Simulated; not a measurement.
System: U with charge +60.8, configuration [Ar] 3d10 4s1.2 4p2 (4s: 1 up, 0.2 down, 4p: 2 up, 0 down). Method: scalar-relativistic Kohn-Sham, PBE, spin-polarised, spherical densities, finite nucleus; computed with the in-house radial solver.

```
Z 92
configuration [Ar] 3d10 4s1 4s0.2 4p2
relativity scalar-relativistic
functional pbe,pbe
spin polarised
nucleus finite rms 5.8571 fm
c 137.035999084
```

Wanted: the radial spin density.

The curve integrates to 2.8 unpaired electrons, held by 4s (+0.8) and 4p (+2). Its largest value, 13.7 electrons/bohr, lies near r = 0.29 bohr. Regions of the opposite sign are negligible.

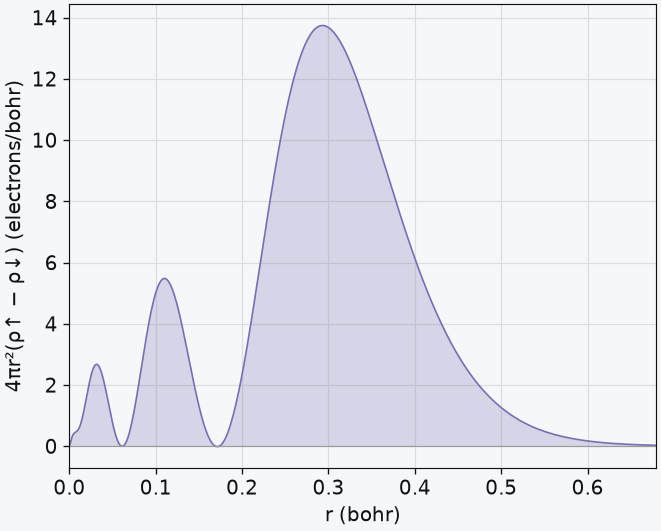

The run behind this took 0.21 s of wall time on one thread (processor not recorded).
